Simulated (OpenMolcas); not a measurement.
## Run report: Si$_{2}$NH$_{6}$F, single-point calculation (part 1 of 4)

- system: Si$_{2}$NH$_{6}$F, multiplicity 3, SMILES F[SiH2]N[SiH3]
- method: HF/3-21G, UHF (OpenMolcas 26.06)

The geometry is that of the parent species in another charge or spin state. The geometry comes from this level: PBE0-D4/def2-TZVP.

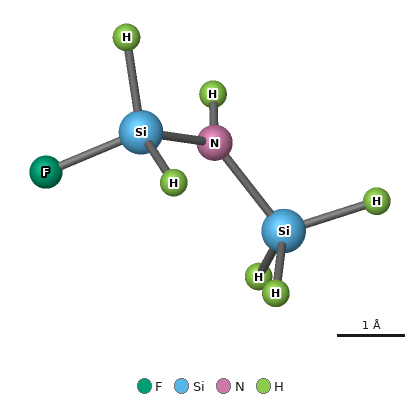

Fig. 1: The input geometry (ball-and-stick view, seen at a tilt). Bond lengths as drawn: F–Si 1.60 Å, H–N 1.01 Å, H–Si 1.48 to 1.49 Å and N–Si 1.71 to 1.73 Å.

### The input
```
>>> EXPORT MOLCAS_PRINT=2

&gateway
  baslib=$CurrDir
  coord=input.xyz
  basis=3-21G
  group=NoSym

&seward

&scf
  uhf
  spin=3
  thresholds=1e-10 1e-07 1e-07 1e-05
  prorbitals=0
```

### File input.xyz
```
10

F     -1.561500     0.994300    -1.776700
Si    -0.375000     1.301800    -0.745900
N      0.514800    -0.094800    -0.335900
Si     0.194800    -1.236100     0.928700
H      0.517200     2.267200    -1.426700
H     -1.010100     1.839400     0.475900
H      1.264300    -0.336200    -0.970000
H      1.391500    -1.422100     1.791600
H     -0.186300    -2.569800     0.392000
H     -0.924400    -0.683300     1.730300
```

Run as:
```bash
export MOLCAS_MEM=1860
pymolcas test.inp > test.log
```

### What the program printed
```
--- Start Module: gateway ---

                                              &GATEWAY

                       available to each process: 1.9 GB of memory, 1 thread

 Basis Set     1 Label: F.3-21G
 Basis set is read from library:.
 basistype.tbl is not found

 Basis Set     2 Label: SI.3-21G
 Basis set is read from library:.
 basistype.tbl is not found

 Basis Set     3 Label: N.3-21G
 Basis set is read from library:.
 basistype.tbl is not found

 Basis Set     4 Label: SI.3-21G
 Basis set is read from library:.
 basistype.tbl is not found

 Basis Set     5 Label: H.3-21G
 Basis set is read from library:.
 basistype.tbl is not found

++    Symmetry information:
      ---------------------

                    Character Table for C1

                             E
                    a        1  x, y, xy, Rz, z, xz, Ry, yz, Rx, I
--

++    Basis set information:
      ----------------------

      Basis set label: F.3-21G.........

      Electronic valence basis set:
      ------------------
      Associated Effective Charge   9.000000 au
      Associated Actual Charge      9.000000 au
      Nuclear Model: Point charge

      Shell  nPrim  nBasis  Cartesian Spherical Contaminant
         s       6       3        X
         p       3       2        X

      Basis set label: SI.3-21G.........

      Electronic valence basis set:
      ------------------
      Associated Effective Charge  14.000000 au
      Associated Actual Charge     14.000000 au
      Nuclear Model: Point charge

      Shell  nPrim  nBasis  Cartesian Spherical Contaminant
         s       9       4        X
         p       6       3        X

      Basis set label: N.3-21G.........

      Electronic valence basis set:
      ------------------
      Associated Effective Charge   7.000000 au
      Associated Actual Charge      7.000000 au
      Nuclear Model: Point charge

      Shell  nPrim  nBasis  Cartesian Spherical Contaminant
         s       6       3        X
         p       3       2        X

      Basis set label: SI.3-21G.........

      Electronic valence basis set:
      ------------------
      Associated Effective Charge  14.000000 au
      Associated Actual Charge     14.000000 au
      Nuclear Model: Point charge

      Shell  nPrim  nBasis  Cartesian Spherical Contaminant
         s       9       4        X
         p       6       3        X

      Basis set label: H.3-21G.........

      Electronic valence basis set:
      ------------------
      Associated Effective Charge   1.000000 au
      Associated Actual Charge      1.000000 au
      Nuclear Model: Point charge

      Shell  nPrim  nBasis  Cartesian Spherical Contaminant
         s       3       2        X
--

++    Molecular structure info:
      -------------------------

                    ************************************************
                    **** Cartesian Coordinates / bohr, angstrom ****
                    ************************************************

     Center  Label                x              y              z                     x              y              z
        1      F1              -2.950807       1.878955      -3.357476             -1.561500       0.994300      -1.776700
        2      SI2             -0.708647       2.460045      -1.409547             -0.375000       1.301800      -0.745900
        3      N3               0.972831      -0.179146      -0.634759              0.514800      -0.094800      -0.335900
        4      SI4              0.368119      -2.335890       1.754989              0.194800      -1.236100       0.928700
        5      H5               0.977366       4.284387      -2.696072              0.517200       2.267200      -1.426700
        6      H6              -1.908812       3.475962       0.899321             -1.010100       1.839400       0.475900
        7      H7               2.389181      -0.635326      -1.833034              1.264300      -0.336200      -0.970000
        8      H8               2.629554      -2.687380       3.385633              1.391500      -1.422100       1.791600
        9      H9              -0.352056      -4.856218       0.740773             -0.186300      -2.569800       0.392000
       10      H10             -1.746863      -1.291250       3.269793             -0.924400      -0.683300       1.730300

                    ***************************************
                    *    InterNuclear Distances / bohr    *
                    ***************************************

               1 F1            2 SI2           3 N3            4 SI4           5 H5            6 H6
    1 F1       0.000000
    2 SI2      3.026446        0.000000
    3 N3       5.200376        3.223817        0.000000
    4 SI4      7.410633        5.845914        3.275381        0.000000
    5 H5       4.653398        2.797501        4.916519        8.000700        0.000000
    6 H6       4.664387        2.793448        4.900723        6.300334        4.680858        0.000000
    7 H7       6.095983        4.399682        1.910500        4.455392        5.190533        6.545319
    8 H8       9.872252        7.786740        5.019912        2.810095        9.398000        8.047689
    9 H9       8.301308        7.634052        5.051972        2.810576        9.855452        8.477845
   10 H10      7.444487        6.086570        4.886618        2.803400        8.608176        5.326507

               7 H7            8 H8            9 H9           10 H10
    7 H7       0.000000
    8 H8       5.612771        0.000000
    9 H9       5.652857        4.537526        0.000000
   10 H10      6.601208        4.595174        4.588075        0.000000

                    *******************************************
                    *    InterNuclear Distances / angstrom    *
                    *******************************************

               1 F1            2 SI2           3 N3            4 SI4           5 H5            6 H6
    1 F1       0.000000
    2 SI2      1.601527        0.000000
    3 N3       2.751920        1.705971        0.000000
    4 SI4      3.921538        3.093524        1.733257        0.000000
    5 H5       2.462472        1.480374        2.601710        4.233788        0.000000
    6 H6       2.468287        1.478229        2.593351        3.333993        2.477003        0.000000
    7 H7       3.225855        2.328212        1.010993        2.357692        2.746712        3.463634
    8 H8       5.224171        4.120565        2.656423        1.487038        4.973207        4.258654
    9 H9       4.392863        4.039766        2.673388        1.487293        5.215281        4.486282
   10 H10      3.939453        3.220874        2.585887        1.483496        4.555251        2.818666

               7 H7            8 H8            9 H9           10 H10
    7 H7       0.000000
    8 H8       2.970150        0.000000
    9 H9       2.991363        2.401156        0.000000
   10 H10      3.493209        2.431661        2.427905        0.000000

                    **************************************
                    *    Valence Bond Angles / degree    *
                    **************************************
                          Atom centers                 Phi
                      5 H5       2 SI2      6 H6       113.70
                      8 H8       4 SI4      9 H9       107.66
                      8 H8       4 SI4     10 H10      109.89
                      9 H9       4 SI4     10 H10      109.62
--

            Nuclear Potential Energy            227.54722365 au

--- Stop Module: gateway /rc=_RC_ALL_IS_WELL_ ---

--- Start Module: seward ---

                                              &SEWARD

                       available to each process: 1.9 GB of memory, 1 thread

               SEWARD will generate:
                  Multipole Moment integrals up to order  2
                  Kinetic Energy integrals
                  Nuclear Attraction integrals (point charge)
                  One-Electron Hamiltonian integrals
                  Velocity integrals
                  Orbital angular momentum around ( -0.5259   0.3678  -0.6233 )
                  Velocity quadrupole around ( -0.5259   0.3678  -0.6233 )
                  Two-Electron Repulsion integrals

                   Integrals are discarded if absolute value <: 1.00E-14
                   Integral cutoff threshold is set to       <: 1.00E-16

            Nuclear Potential Energy            227.54722365 au

      Basis set specifications :
      Symmetry species         a
      Basis functions           56

--- Stop Module: seward /rc=_RC_ALL_IS_WELL_ ---
--- Module seward spent 1 second ---

--- Start Module: scf ---

                                                &SCF

                       available to each process: 1.9 GB of memory, 1 thread

++    Input section:
      --------------

      Header of the integral files:

      Cartesian coordinates in angstrom:
      -----------------------------------------------------
      No.  Label        X            Y            Z
      -----------------------------------------------------
       1   F1        -1.56150000   0.99430000  -1.77670000
       2   SI2       -0.37500000   1.30180000  -0.74590000
       3   N3         0.51480000  -0.09480000  -0.33590000
       4   SI4        0.19480000  -1.23610000   0.92870000
       5   H5         0.51720000   2.26720000  -1.42670000
       6   H6        -1.01010000   1.83940000   0.47590000
       7   H7         1.26430000  -0.33620000  -0.97000000
       8   H8         1.39150000  -1.42210000   1.79160000
       9   H9        -0.18630000  -2.56980000   0.39200000
      10   H10       -0.92440000  -0.68330000   1.73030000
      -----------------------------------------------------
      Nuclear repulsion energy =  227.54722365
--

++    Orbital specifications:
      -----------------------

      Symmetry species               1
                                     a
      Frozen orbitals                0
      Start temperature = 0.500
      End temperature   = 0.010
      Temperature Factor= 0.460
      Deleted orbitals               0
      Total number of orbitals      56
      Number of basis functions     56
--

      Molecular charge                           0.000

++    Optimization specifications:
      ----------------------------

      SCF Algorithm: Conventional USCF
      D(i)-D(i-1) density differences are used
      Number of density matrices in core                 5
      Maximum number of NDDO SCF iterations            400
      Maximum number of HF SCF iterations              400
      Threshold for SCF energy change             1.00E-10
      Threshold for density matrix                1.00E-07
      Threshold for Fock matrix                   1.00E-07
      Threshold for linear dependence             1.00E-09
      Threshold at which DIIS is turned on        1.50E-01
      Maximum depth in the DIIS procedure                5
      Maximum depth in the BFGS Hessian update          30
      Threshold at which QNR/C2DIIS is turned on  7.50E-02
      Threshold for Norm(delta) (QNR/C2DIIS)      1.00E-05
      All orbitals punched on: UHFORB
--

      Input vectors read from INPORB
      Orbital file label: *Guess orbitals

++ Convergence information
                               UHF SCF        iterations: Energy and convergence statistics

Iter     Tot. SCF        One-elec.       Two-elec.     Energy      Max Dij or  Max Fij      DNorm      TNorm      AccCon     Time
         Energy          Energy          Energy        Change      Delta Norm                                                in Sec.
   1  -724.280810419 -1457.712408792   505.884374719   0.00E+00    1.38E-01*   3.54E-01*    1.06E+01   1.51E+02   None         0.
   2  -726.861867501 -1464.408174552   509.999083397  -2.58E+00*   4.96E-01*   5.77E-01*    7.45E+00   1.52E+02   EDIIS        0.
   3  -720.168536237 -1448.529125315   500.813365424   6.69E+00*   8.37E-02*   4.36E-01*    8.79E+00   1.50E+02   EDIIS        0.
   4  -730.781725087 -1469.536517423   511.207568682  -1.06E+01*   2.17E-01*   8.91E-02*    7.31E+00   1.52E+02   EDIIS        0.
   5  -731.025545900 -1463.159142235   504.586372682  -2.44E-01*   1.92E-01*   1.15E-01*    3.31E+00   1.51E+02   EDIIS        0.
   6  -731.140393532 -1467.623268763   508.935651577  -1.15E-01*   2.87E-01*   1.02E-01*    2.38E+00   1.52E+02   EDIIS        0.
   7  -731.165646517 -1464.999588278   506.286718107  -2.53E-02*   7.85E-02*   6.74E-02*    6.75E-01   1.51E+02   EDIIS        0.
   8  -731.175498650 -1466.353995339   507.631273035  -9.85E-03*   1.11E-01*   3.28E-02*    7.94E-01   1.52E+02   EDIIS        0.

       Fermi aufbau procedure completed!
      nOcc(alpha)=   26
      nOcc(beta) =   24

   9  -731.178885250 -1465.654030513   506.927921610  -3.39E-03*   5.79E-02*   1.18E-02*    2.32E-01   1.51E+02   c2DIIS       0.
  10  -731.180074601 -1465.880809629   507.153511374  -1.19E-03*   5.42E-02*   8.11E-03*    2.19E-01   1.51E+02   QNRc2DIIS    0.
  11  -731.180602454 -1465.876333683   507.148507576  -5.28E-04*   1.41E-01*   5.29E-03*    1.66E-01   1.51E+02   QNRc2DIIS    0.
  12  -731.181154382 -1465.880013679   507.151635644  -5.52E-04*   1.06E-02*   1.55E-03*    4.58E-01   1.51E+02   QNRc2DIIS    0.
  13  -731.181183058 -1465.877043326   507.148636614  -2.87E-05*   2.07E-02*   9.00E-04*    3.24E-02   1.51E+02   QNRc2DIIS    0.
  14  -731.181198823 -1465.880382086   507.151959609  -1.58E-05*   9.52E-03*   5.49E-04*    6.67E-02   1.51E+02   QNRc2DIIS    0.
  15  -731.181203204 -1465.882759381   507.154332523  -4.38E-06*   5.87E-03*   1.25E-04*    3.19E-02   1.51E+02   QNRc2DIIS    0.
  16  -731.181204524 -1465.881730244   507.153302066  -1.32E-06*   1.66E-03*   1.12E-04*    2.27E-02   1.51E+02   QNRc2DIIS    0.
  17  -731.181204654 -1465.883791295   507.155362988  -1.30E-07*   4.43E-04*   4.96E-05*    6.32E-03   1.52E+02   QNRc2DIIS    0.
  18  -731.181204684 -1465.882932564   507.154504226  -3.00E-08*   3.34E-04*   1.68E-05*    1.58E-03   1.51E+02   QNRc2DIIS    0.
  19  -731.181204693 -1465.883081490   507.154653144  -9.03E-09*   1.23E-04*   6.09E-06*    1.07E-03   1.51E+02   QNRc2DIIS    0.
  20  -731.181204694 -1465.883121824   507.154693477  -1.17E-09*   7.60E-05*   3.31E-06*    4.79E-04   1.51E+02   QNRc2DIIS    0.
  21  -731.181204694 -1465.883170763   507.154742415  -3.12E-10*   9.86E-06    1.28E-06*    3.26E-04   1.51E+02   QNRc2DIIS    0.
  22  -731.181204694 -1465.883159493   507.154731145  -2.25E-11    2.89E-05*   1.01E-06*    4.56E-05   1.51E+02   QNRc2DIIS    0.
  23  -731.181204694 -1465.883154139   507.154725791  -2.73E-11    2.19E-06    1.52E-07*    1.37E-04   1.51E+02   QNRc2DIIS    0.
  24  -731.181204694 -1465.883154505   507.154726157  -1.36E-12    4.44E-06    1.15E-07*    8.66E-06   1.51E+02   QNRc2DIIS    0.
  25  -731.181204694 -1465.883152877   507.154724529  -6.82E-13    4.24E-07    3.38E-08     1.82E-05   1.51E+02   QNRc2DIIS    0.

       Convergence after  25 Iterations
--

 *****************************************************************************************************************************
 *                                             SCF/KS-DFT Program, Final results                                             *
 *                                                       Final Results                                                       *
 *****************************************************************************************************************************

::    Total SCF energy                               -731.1812046941
      One-electron energy                           -1465.8831528768
      Two-electron energy                             507.1547245288
      Nuclear repulsion energy                        227.5472236539
      Kinetic energy (interpolated)                   730.8422945816
      Virial theorem                                    1.0004637254
      Total spin, S(S+1)                                2.0079288245
      Total spin, S                                     1.0026406172
      Max non-diagonal density matrix element           0.0000003370
      Max non-diagonal Fock matrix element              0.0000000163

      No orbitals printed
      No orbitals printed

++    Molecular charges:
      ------------------

      Mulliken charges per centre
      ---------------------------

                            F1                      SI2                     N3                      SI4                     H5                      H6
                     alpha        beta       alpha        beta       alpha        beta       alpha        beta       alpha        beta       alpha        beta
      Total        4.7594      4.7367      6.4086      6.2155      4.4036      3.3888      7.1510      6.4022      0.6119      0.6177      0.6021      0.6103
      Total              9.4961                 12.6241                  7.7924                 13.5532                  1.2297                  1.2124

      Charge           -0.4961                  1.3759                 -0.7924                  0.4468                 -0.2297                 -0.2124

                            H7                      H8                      H9                      H10
                     alpha        beta       alpha        beta       alpha        beta       alpha        beta
      Total        0.3756      0.2969      0.5675      0.5671      0.5695      0.5522      0.5508      0.6125
      Total              0.6724                  1.1346                  1.1217                  1.1633

      Charge            0.3276                 -0.1346                 -0.1217                 -0.1633

      Total electronic charge=   50.000000

      Total            charge=   -0.000000
--

++    Molecular orbitals:
      -------------------

      Title: Natural orbitals

      Molecular orbitals for symmetry species 1: a

          Orbital            1         2         3         4         5         6         7         8         9        10
          Energy          -68.4024  -68.3060  -26.1441   -6.3867  -13.4994   -6.2540   -4.9610   -4.3173   -4.2988   -4.2173
          Occ. No.          2.0000    2.0000    2.0000    2.0000    2.0000    2.0000    2.0000    2.0000    2.0000    2.0000
```

Run time: the OpenMolcas run behind this (10 atoms in its input) took 4.2 s on one thread of AMD EPYC 7R43 (Zen 3). The host was shared with other jobs, which can slow a run.
